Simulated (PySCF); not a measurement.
C4H9ClOSi2

```xyz
17

C    -2.1949   -0.6346    0.9439
C    -1.3552    0.0107    0.1530
Si   -1.4535    1.3783   -1.1695
O     0.2066    1.2642   -1.2397
Si    0.5245    0.0311   -0.1528
C     1.3734   -1.4462   -0.9715
C     1.5959    0.7285    1.2647
Cl    1.8994   -0.5596    2.4539
H    -3.2585   -0.4431    0.9271
H    -1.8642   -1.3855    1.6468
H    -2.0020    0.9860   -2.4586
H    -1.8167    2.7111   -0.7144
H     2.2584   -1.1252   -1.5133
H     1.6811   -2.1698   -0.2245
H     0.7152   -1.9451   -1.6750
H     1.1145    1.5424    1.8013
H     2.5691    1.0687    0.9187
```

Geometry: GFN2-xTB.

All numbers below come from PBE0/pcSseg-1, SCF density, gas phase, non-relativistic in PySCF 2.14.0.

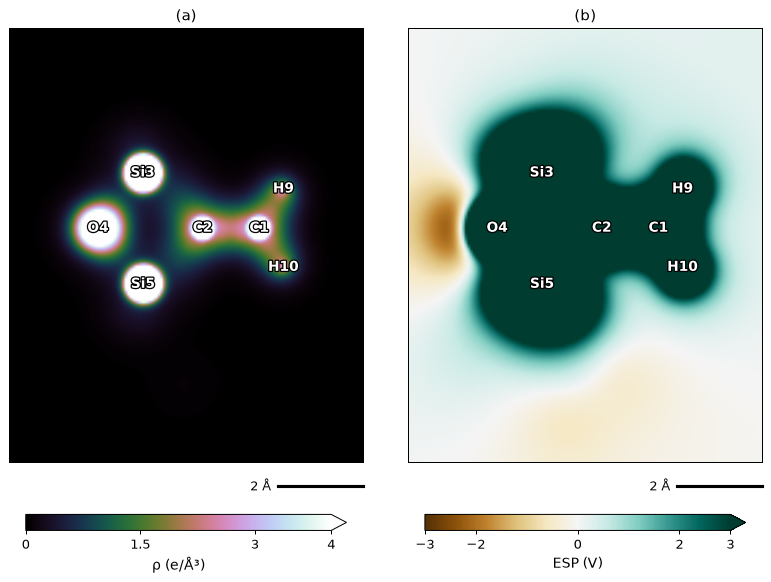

Figure 1. (a) total electron density; (b) electrostatic potential on the plane of atoms C2, C1 and H10.

What do the fields say about this system?

Atoms in the plane: C, Si, O and H. C–C (1.32 Å): ρ at the midpoint is about 2.3 e/Å³. Si–O (1.67 Å): ρ at the midpoint is about 1.1 e/Å³. C–Si (1.90 Å): the density is about 0.89 e/Å³ at the midpoint. C–H (1.08 Å): ρ is about 2 e/Å³ halfway. In this plane, outside the dense part of the molecule, the potential is most negative (−2.1 V) near O4.

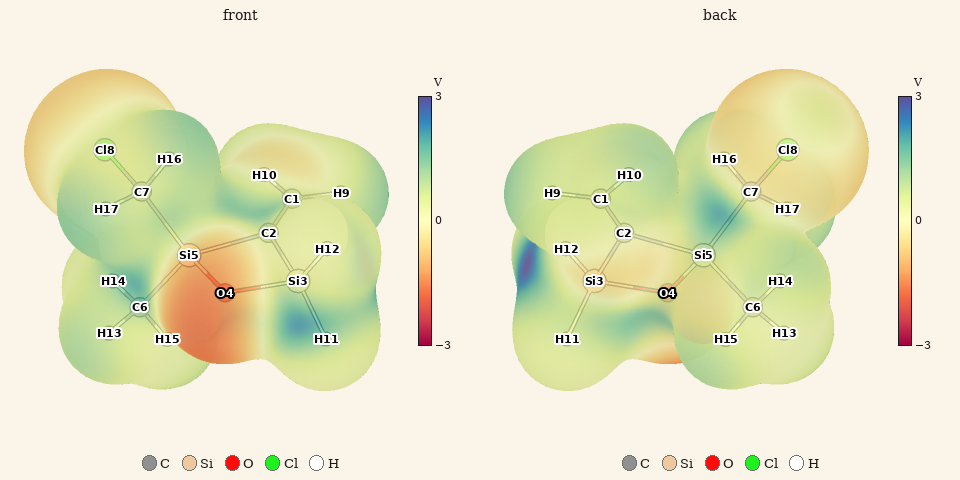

Figure 2. The molecular electrostatic potential painted on the density surface at 0.004 e/bohr³, seen from the front and from behind; red is negative and blue positive.

Which sites attract a positive test charge, and which a negative one?

A positive charge is drawn to the negative regions and a negative charge to the positive ones. The most negative region (about −1.7 V) lies over O4, the most positive (about +2.6 V) over Si3. Cl8 shows a σ-hole: about +0.5 V at the tip opposite its bond, against about −0.4 V on its flanks. O4 is a likely acceptor of a hydrogen bond.

How polar is the molecule by this calculation?

Its dipole moment is 1.41 D.

Timing: the PBE0/pcSseg-1 NMR shielding run behind this (17 atoms in its input) took 47 s (wall time) on one thread of Arm Neoverse V2, with a peak memory of 0.92 GiB. The host was shared, so the time is rough.
